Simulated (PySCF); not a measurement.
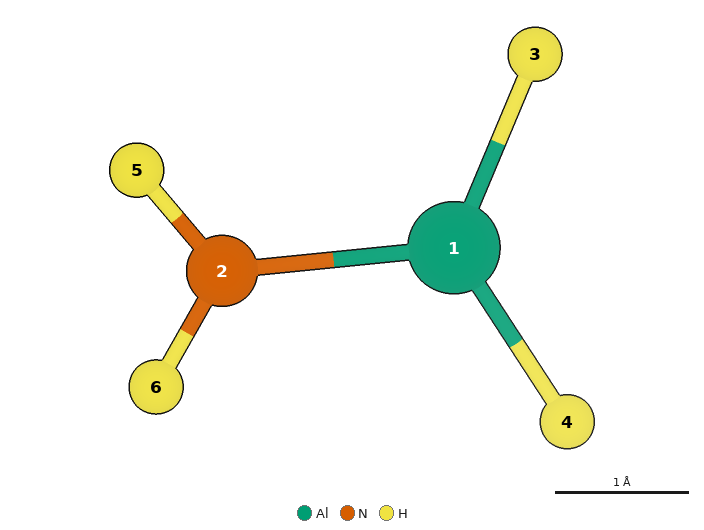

The view is orthographic, and the bar gives the scale. Computed geometry: PBE0-D4/def2-TZVP optimisation. No frequency run is at hand to confirm it as a minimum.

Write Cartesian coordinates in Å in the frame of the picture: x to the right, y up, z towards the viewer, origin at the mean of the atomic positions.

```xyz
6
AlH4N
Al   0.82   0.08  -0.08
N   -0.93  -0.09   0.09
H    1.43   1.54   0.00
H    1.67  -1.23  -0.32
H   -1.57   0.67   0.25
H   -1.43  -0.97   0.06
```

Timing: the PBE0-D4/def2-TZVP relaxation behind this (6 atoms in its input) took 20 s of wall time on 4 threads of Arm Neoverse V1. The host was shared, so the time is rough.
